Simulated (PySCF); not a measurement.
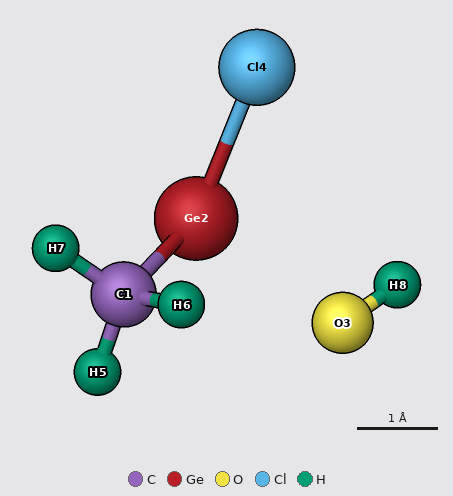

Fig. 1: The structure (ball-and-stick view, seen at a tilt; atoms are numbered from 1 in the order of the input). Sticks mark near contacts. Bond lengths as drawn: Cl–Ge 2.18 Å, C–Ge 1.96 Å, C–H 1.09 Å and H–O 0.96 Å.

## CH$_{4}$ClGeO: single-point calculation

CH$_{4}$ClGeO, multiplicity 2, computed with wB97M-V/6-31G*, UKS (PySCF 2.14.0).

A bond length was changed on purpose from its optimised value.

**The input (run.py)**
```python
from pyscf import gto, dft

mol = gto.M(
    atom='''
C   -0.342823   1.520425  -0.228087
Ge  -1.074323  -0.268175   0.090513
O    0.714600  -1.504600   0.880000
Cl  -1.659923  -1.146775  -1.821587
H    0.006677   1.937725   0.715913
H    0.494077   1.407925  -0.919787
H   -1.107623   2.161525  -0.663087
H    0.584600  -2.453200   0.797100
''',
    verbose=3,
    max_memory=1860,
    basis='6-31g*',
    charge=0,
    spin=1,
)

mf = dft.UKS(mol, xc='wb97m-v')
mf.conv_tol = 1e-10
mf.grids.level = 5
mf.nlcgrids.level = 1
mf.kernel()
if not mf.converged:
    mf = mf.newton().run(mf.mo_coeff, mf.mo_occ)

e_final = mf.e_tot
print('E = %.10f Eh' % e_final)
```

Hardware: 1 thread of Arm Neoverse V1, 112 GiB of memory available, shared host.

Run as:
```bash
OMP_NUM_THREADS=1 python run.py
```

**What the program printed**
```
WARN: HOMO -0.19867552354355 >= LUMO -0.19867552354356

converged SCF energy = -2652.4276022938  <S^2> = 0.7691683  2S+1 = 2.0190773
E = -2652.4276022938 Eh
```

**Results in brief**

```json
{"quantity": "outcome", "value": "converged"}
{"quantity": "total energy", "value": "−2652.427602 hartree"}
{"quantity": "basis functions", "value": "86"}
{"quantity": "⟨S²⟩", "value": "0.769"}
{"quantity": "dipole moment", "value": "2.39 D"}
{"quantity": "wall time", "value": "4.4 min"}
{"quantity": "peak memory", "value": "0.51 GiB"}
```
